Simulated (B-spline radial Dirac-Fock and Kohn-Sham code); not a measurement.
Meitnerium (Z = 109). The calculation used a Dirac–Hartree–Slater potential of the neutral atom, no hole, surface-current nucleus (a B-spline radial code).

Before looking at the plot, say what to expect. Its caption: K-shell internal conversion coefficients against transition energy, at the marked points and joined by straight lines (also across edges).

E1 goes from 0.0931 at 200 keV to 0.00289 at 1540 keV; E2 goes from 0.0978 at 200 keV to 0.00971 at 1540 keV; E3 goes from 0.0755 at 200 keV to 0.0204 at 1540 keV; E4 goes from 0.0428 at 200 keV to 0.0346 at 1540 keV.

The result:

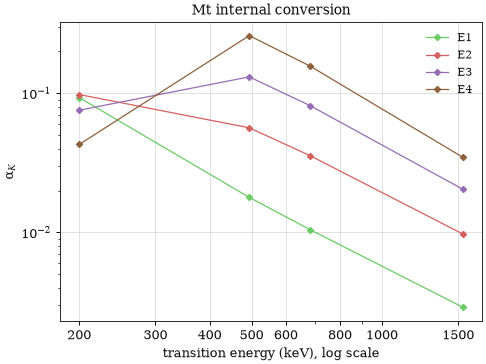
